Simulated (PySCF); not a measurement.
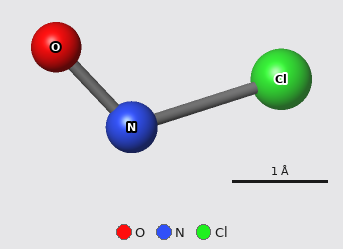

*The structure (ball-and-stick view, seen at a tilt).*

Bond lengths as drawn: Cl–N 1.79 Å and N–O 1.16 Å.

**Single-point calculation, with input and output: NClO**

The run: single-point calculation of NClO (nitrosyl chloride). Method and program: BCCD(T)/STO-6G, RHF (PySCF 2.14.0).

The geometry comes from this level: GFN2-xTB.

## Input file (calc.py)
```python
# nitrosyl chloride
from pyscf import gto, cc
from pyscf.cc.bccd import bccd_kernel_

molecule = gto.M(
    atom='''
O      0.995450    -0.326040     0.512650
N      0.005860    -0.551390    -0.056070
Cl    -1.001310     0.877440    -0.456580
''',
    max_memory=1860,
    basis='sto-6g',
    verbose=3,
    spin=0,
)

calc0 = molecule.RHF()
calc0.conv_tol = 1e-10
calc0.kernel()
if not calc0.converged:
    calc0 = calc0.newton().run(calc0.mo_coeff, calc0.mo_occ)

mycc = cc.CCSD(calc0, frozen=7).run()
mycc = bccd_kernel_(mycc, diis=True)
e_t = mycc.ccsd_t()
etot = mycc.e_tot + e_t
print('E(%s) = %.9f' % ('BCCD(T)', etot))
```

Launched with:
```bash
OMP_NUM_THREADS=1 python calc.py
```

## Output
```
converged SCF energy = -586.706215593761
E(CCSD) = -586.8682544323176  E_corr = -0.1620388385564825
BCCD loop starts.

******** <class 'pyscf.cc.ccsd.CCSD'> ********
CC2 = 0
CCSD nocc = 9, nmo = 12
frozen orbitals 7
max_cycle = 50
direct = 0
conv_tol = 1e-07
conv_tol_normt = 1e-05
diis_space = 6
diis_start_cycle = 0
diis_start_energy_diff = 1e+09
Init E_corr(CCSD) = -0.160815310820633
cycle = 1  E_corr(CCSD) = -0.172202731694071  dE = -0.0113874209  norm(t1,t2) = 0.06956
cycle = 2  E_corr(CCSD) = -0.16532325411689  dE = 0.00687947758  norm(t1,t2) = 0.0196777
cycle = 3  E_corr(CCSD) = -0.166997581973133  dE = -0.00167432786  norm(t1,t2) = 0.0133028
cycle = 4  E_corr(CCSD) = -0.167052767653821  dE = -5.51856807e-05  norm(t1,t2) = 0.00612525
cycle = 5  E_corr(CCSD) = -0.167120167315144  dE = -6.73996613e-05  norm(t1,t2) = 0.0013189
cycle = 6  E_corr(CCSD) = -0.167183185731844  dE = -6.30184167e-05  norm(t1,t2) = 0.000650614
cycle = 7  E_corr(CCSD) = -0.167193590520535  dE = -1.04047887e-05  norm(t1,t2) = 0.000181241
cycle = 8  E_corr(CCSD) = -0.167195444521416  dE = -1.85400088e-06  norm(t1,t2) = 7.63183e-05
cycle = 9  E_corr(CCSD) = -0.167197336499513  dE = -1.8919781e-06  norm(t1,t2) = 3.05727e-05
cycle = 10  E_corr(CCSD) = -0.167197059293729  dE = 2.77205784e-07  norm(t1,t2) = 1.16028e-05
cycle = 11  E_corr(CCSD) = -0.16719733492178  dE = -2.75628051e-07  norm(t1,t2) = 5.40691e-06
cycle = 12  E_corr(CCSD) = -0.167197104463289  dE = 2.30458491e-07  norm(t1,t2) = 2.54101e-06
cycle = 13  E_corr(CCSD) = -0.167197108486536  dE = -4.02324676e-09  norm(t1,t2) = 1.24893e-06
CCSD converged
E(CCSD) = -586.8662387804625  E_corr = -0.1671971084865355
BCC iter:    0  E:    -586.866238780462  dE:    2.016e-03  |t1|:    1.184e-02

******** <class 'pyscf.cc.ccsd.CCSD'> ********
CC2 = 0
CCSD nocc = 9, nmo = 12
frozen orbitals 7
max_cycle = 50
direct = 0
conv_tol = 1e-07
conv_tol_normt = 1e-05
diis_space = 6
diis_start_cycle = 0
diis_start_energy_diff = 1e+09
Init E_corr(CCSD) = -0.166402647955741
cycle = 1  E_corr(CCSD) = -0.165367012484891  dE = 0.00103563547  norm(t1,t2) = 0.0154909
cycle = 2  E_corr(CCSD) = -0.166159593956273  dE = -0.000792581471  norm(t1,t2) = 0.00313642
cycle = 3  E_corr(CCSD) = -0.165939447034934  dE = 0.000220146921  norm(t1,t2) = 0.00181918
cycle = 4  E_corr(CCSD) = -0.165912428566006  dE = 2.70184689e-05  norm(t1,t2) = 0.000442737
cycle = 5  E_corr(CCSD) = -0.165913554785857  dE = -1.12621985e-06  norm(t1,t2) = 0.000124682
cycle = 6  E_corr(CCSD) = -0.165913072477854  dE = 4.82308003e-07  norm(t1,t2) = 4.35948e-05
cycle = 7  E_corr(CCSD) = -0.165915244394634  dE = -2.17191678e-06  norm(t1,t2) = 1.33174e-05
cycle = 8  E_corr(CCSD) = -0.165915196694135  dE = 4.77004992e-08  norm(t1,t2) = 4.23872e-06
CCSD converged
E(CCSD) = -586.8664345938728  E_corr = -0.1659151966941347
BCC iter:    1  E:    -586.866434593873  dE:   -1.958e-04  |t1|:    3.154e-03

******** <class 'pyscf.cc.ccsd.CCSD'> ********
CC2 = 0
CCSD nocc = 9, nmo = 12
frozen orbitals 7
max_cycle = 50
direct = 0
conv_tol = 1e-07
conv_tol_normt = 1e-05
diis_space = 6
diis_start_cycle = 0
diis_start_energy_diff = 1e+09
Init E_corr(CCSD) = -0.166027016737023
cycle = 1  E_corr(CCSD) = -0.166343755928074  dE = -0.000316739191  norm(t1,t2) = 0.00336432
cycle = 2  E_corr(CCSD) = -0.166128187262572  dE = 0.000215568666  norm(t1,t2) = 0.000712034
cycle = 3  E_corr(CCSD) = -0.166185810813104  dE = -5.76235505e-05  norm(t1,t2) = 0.000419568
cycle = 4  E_corr(CCSD) = -0.166192631567373  dE = -6.82075427e-06  norm(t1,t2) = 0.000106785
cycle = 5  E_corr(CCSD) = -0.166193218783237  dE = -5.87215864e-07  norm(t1,t2) = 3.20971e-05
cycle = 6  E_corr(CCSD) = -0.166193883632542  dE = -6.64849305e-07  norm(t1,t2) = 1.28887e-05
cycle = 7  E_corr(CCSD) = -0.166193529785155  dE = 3.53847387e-07  norm(t1,t2) = 4.39096e-06
cycle = 8  E_corr(CCSD) = -0.166193694277632  dE = -1.64492477e-07  norm(t1,t2) = 2.06799e-06
cycle = 9  E_corr(CCSD) = -0.166193736825815  dE = -4.25481832e-08  norm(t1,t2) = 6.71568e-07
CCSD converged
E(CCSD) = -586.8663782331303  E_corr = -0.166193736825815
BCC iter:    2  E:    -586.866378233130  dE:    5.636e-05  |t1|:    5.720e-05

******** <class 'pyscf.cc.ccsd.CCSD'> ********
CC2 = 0
CCSD nocc = 9, nmo = 12
frozen orbitals 7
max_cycle = 50
direct = 0
conv_tol = 1e-07
conv_tol_normt = 1e-05
diis_space = 6
diis_start_cycle = 0
diis_start_energy_diff = 1e+09
Init E_corr(CCSD) = -0.166192521861564
cycle = 1  E_corr(CCSD) = -0.166188380988275  dE = 4.14087329e-06  norm(t1,t2) = 6.30692e-05
cycle = 2  E_corr(CCSD) = -0.166190847306996  dE = -2.46631872e-06  norm(t1,t2) = 1.01851e-05
cycle = 3  E_corr(CCSD) = -0.166190164442795  dE = 6.82864202e-07  norm(t1,t2) = 3.46592e-06
cycle = 4  E_corr(CCSD) = -0.166190360516576  dE = -1.96073781e-07  norm(t1,t2) = 1.86947e-06
cycle = 5  E_corr(CCSD) = -0.166190346184917  dE = 1.43316586e-08  norm(t1,t2) = 5.20192e-07
CCSD converged
E(CCSD) = -586.8663787451193  E_corr = -0.1661903461849171
BCC iter:    3  E:    -586.866378745119  dE:   -5.120e-07  |t1|:    8.040e-06
CCSD(T) correction = -0.0084025434036618
E(BCCD(T)) = -586.874781289
```

## Key numbers

```csv
quantity,value
outcome,converged
total energy,−586.874781 hartree
SCF energy,−586.706216 hartree
correlation energy,−0.168566 hartree
(T) correction,−0.008403 hartree
basis functions,19
hardware,"1 thread of AMD EPYC (Zen 3), 16 GiB of memory available, shared host"
wall time,1.3 s
peak memory,0.11 GiB
```
